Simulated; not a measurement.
# puckered SnS monolayer: electron bands

Puckered SnS monolayer, a = 4.380 Å and b = 4.055 Å in the plane. The bands below were taken from a PBE calculation by the program (a plane-wave cutoff of 420 eV and 10 × 12 × 1 k-points). Zero is the top of the valence band.

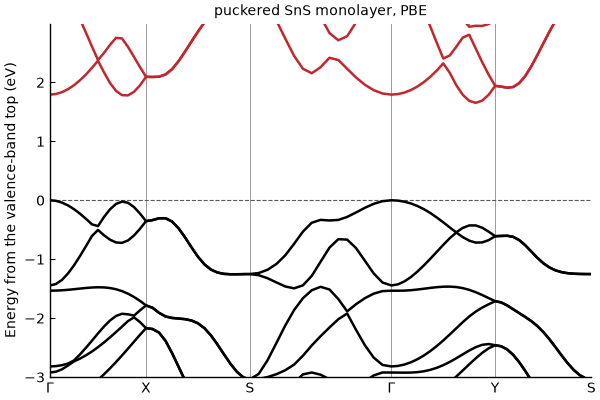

**Where on the path is the highest filled state?** At Γ.

**Where does the lowest empty state lie?** Between Y and Γ (about 19 % of the way from Y).

**Is the gap on this path direct, and how large is it?** Indirect, 1.65 eV; the smallest vertical gap is 1.79 eV.

PBE as a rule gives too small a gap, so the measured one is probably larger. Spin–orbit coupling is left out.

Measured cost: 32 s on 2 threads of Arm Neoverse V2, shared host (SCF, bands and DOS, PBE-D3(BJ), SnS, 4 atoms, k-mesh 10×12×1, cutoff 420 eV).
